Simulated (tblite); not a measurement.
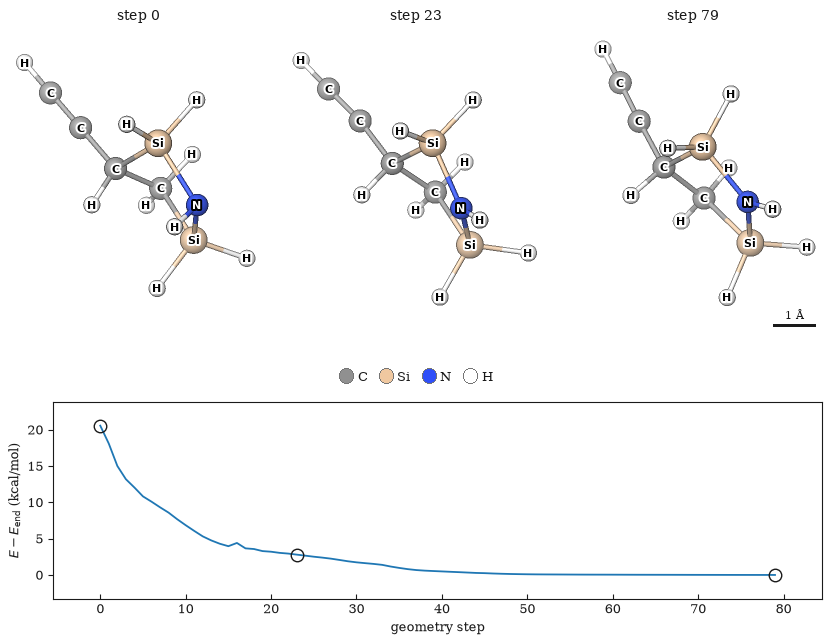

Frames of a relaxation of C$_{4}$H$_{9}$NSi$_{2}$, marked on the history of the run. The picture is a ball-and-stick view, seen from a free direction.

Theory: tblite, GFN2-xTB geometry optimisation, gas phase. 

What happens along the run?

After 79 geometry steps the energy has fallen by 20.6 kcal/mol. An H atom moves most after the best rigid fit: 1.16 Å. By element the largest moves are H 1.16 Å, C 0.49 Å, Si 0.32 Å, N 0.21 Å. Some distances before and after: N–Si 1.810 → 1.732 Å, C–Si 1.857 → 1.916 Å, H–N 1.055 → 1.004 Å, N–Si 1.780 → 1.736 Å. Among the angles between lasting bonds that change: Si–N–Si 101.7° → 118.7°, Si–N–H 106.2° → 120.6°, Si–N–H 110.1° → 120.7°. Among other motions, torsion angles change about C–Si by about 30°, C–C by about 25°. The run took 0.62 s on 1 thread of Arm Neoverse V1, on a shared host. From step 0 to 23: an H atom moves most (0.70 Å), energy −17.8 kcal/mol. From step 23 to 79: an H atom moves most (0.68 Å), energy −2.80 kcal/mol.
